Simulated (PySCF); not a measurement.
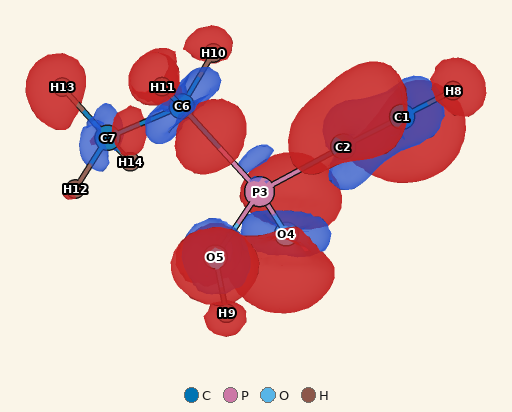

Figure 1: C$_{4}$H$_{7}$O$_{2}$P, SMILES `C#CP(=O)(O)CC`. Fukui function f⁻ = ρ(N) − ρ(N−1) at fixed geometry, surfaces at ±0.02 e/Å³ (red positive, blue negative).

Level of theory: TPSSh/6-31+G* (PySCF), at a geometry from GFN2-xTB. No frequency check shows the geometry to be a minimum.

Coordinates in Å:

```
C1       2.8467    0.8354    0.0068
C2       1.7321    0.3920   -0.0095
P3       0.0921   -0.2949   -0.1170
O4      -0.1370   -1.1599   -1.2780
O5      -0.0718   -1.1048    1.2667
C6      -1.0191    1.1445    0.0932
C7      -2.4591    0.6694   -0.0081
H8       3.8222    1.2277    0.0384
H9      -0.0945   -2.0408    1.0586
H10     -0.7831    1.8578   -0.6985
H11     -0.8144    1.6117    1.0561
H12     -2.6909   -0.0079    0.8119
H13     -3.1503    1.5092    0.0288
H14     -2.6046    0.1346   -0.9450
```

### Which atoms respond most to the removal of an electron?

f⁻ (Hirshfeld-condensed) is largest on O4 (0.22) and C1 (0.18); the vertical ionisation energy is 10.04 eV (the stability of the cation's solution wasn't checked). Condensed values hint at sites of electrophilic attack but needn't mark the atom that reacts. Shares this close don't rank the sites. Orbital relaxation makes it negative in places (0.21 e in all).

| atom | f⁻ | charge |
| --- | --- | --- |
| C1 | +0.18 | −0.06 |
| C2 | +0.10 | −0.12 |
| P3 | +0.09 | +0.47 |
| O4 | +0.22 | −0.39 |
| O5 | +0.09 | −0.24 |
| C6 | +0.05 | −0.09 |
| C7 | +0.03 | −0.08 |
| H8 | +0.05 | +0.11 |
| H9 | +0.04 | +0.19 |
| H10 | +0.03 | +0.05 |
| H11 | +0.04 | +0.05 |
| H12 | +0.02 | +0.04 |
| H13 | +0.05 | +0.04 |
| H14 | +0.02 | +0.04 |

Run time: the PySCF run behind this (14 atoms in its input) needed 10 min on one thread of AMD EPYC (Zen 3). The host was shared, so the time is rough.
